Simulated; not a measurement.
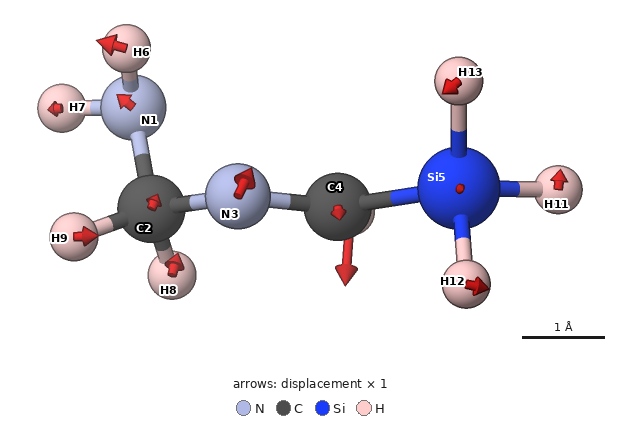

A relaxation of C₂H₈N₂Si. The starting structure is drawn; red arrows show the displacements, at their true length. The two geometries are superimposed by the best rigid fit.

The picture is a ball-and-stick view, seen at a tilt.

The run was meant to prepare an end point of a later path (hydrogen shift) calculation, from a guessed geometry; whether the relaxed structure still is that end point isn't judged here.

These are results of RKS PBE0-D4/def2-SVP, not measurements. Settings: no spin polarisation; force threshold 0.02 eV/Å; at most 50 steps.

### Atoms of which element are displaced furthest, and by how much?

Hydrogen: up to 1.00 Å, against 0.48 Å for nitrogen.

### Describe the change and its energy.

Over 22 accepted moves (26 points after the start) the energy falls by 12.9 kcal/mol. Largest force component: 3.2 eV/Å at the start, 0.0091 eV/Å at the end. The line search rejected the trial steps at points 7, 10, 15, 17 of the run, counted from 0. The forces were under the threshold at step 18 (counted from 0), but the run went on from there. The atom that moves furthest after the best rigid fit is an H atom (1.00 Å). By element the largest moves are H 1.00 Å, N 0.48 Å, C 0.22 Å, Si 0.09 Å. Near-neighbour distances that change, for instance: H–N 1.091 → 1.019 Å, C–N 1.332 → 1.269 Å, H–Si 1.546 → 1.489 Å, C–H 1.067 → 1.116 Å. Among the angles between lasting bonds that change: C–N–C 112.2° → 119.2°, C–N–H 102.7° → 109.4°, C–Si–H 115.0° → 110.0°. Among other motions, groups turn about C–Si by about 50°, C–N by about 45°.

Time and hardware: the PBE0-D4/def2-SVP relaxation behind this (13 atoms in its input) took 50 s (wall time) on 2 threads of Intel Xeon Platinum 8488C (Sapphire Rapids), with a peak memory of 0.27 GiB. The command was `dft run input.yaml --threads 2 --pin off --max-ram 3072MiB --backend cpu --events-out ev --progress --plain --runs-dir out`. The host was shared, so the time is rough. The program was a development build.
